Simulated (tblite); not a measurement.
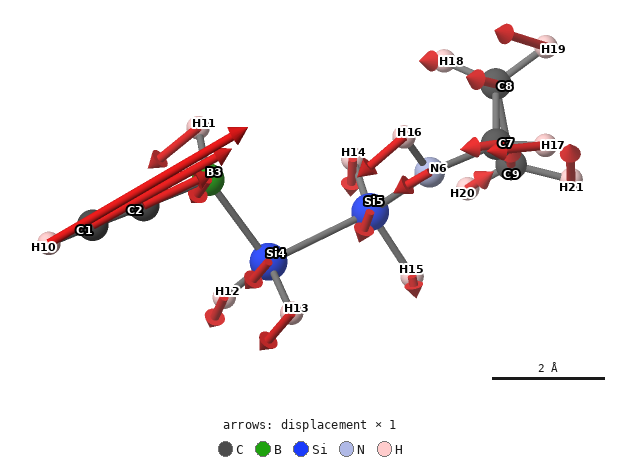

This is a relaxation of C$_{5}$H$_{12}$BNSi$_{2}$. The starting structure is drawn; red arrows show the displacements, at their true length. The two geometries are superimposed by the best rigid fit.

The picture is a ball-and-stick view, seen at a tilt.

Level of theory: GFN2-xTB geometry optimisation, gas phase in tblite. 

Describe the change and its energy.

H10 moves most after the best rigid fit: 4.14 Å. By element the largest moves are H 4.14 Å, C 2.85 Å, Si 0.90 Å, B 0.84 Å, N 0.81 Å. Near-neighbour distances that change, for instance: Si5–C9 2.773 → 3.237 Å, Si4–Si5 2.238 → 2.324 Å, C2–B3 1.540 → 1.496 Å, Si5–N6 1.763 → 1.720 Å. Among the angles between lasting bonds that change: Si5–N6–C7 111.4° → 127.2°, H12–Si4–H13 114.0° → 103.0°, Si4–Si5–H15 105.8° → 116.4°. Over 181 geometry steps the energy falls by 109.8 kJ/mol.

Timing: the GFN2-xTB geometry optimisation behind this (21 atoms in its input) took 1.6 s on one thread of Arm Neoverse V2, with a peak memory of 0.18 GiB. The host was shared, so the time is rough.
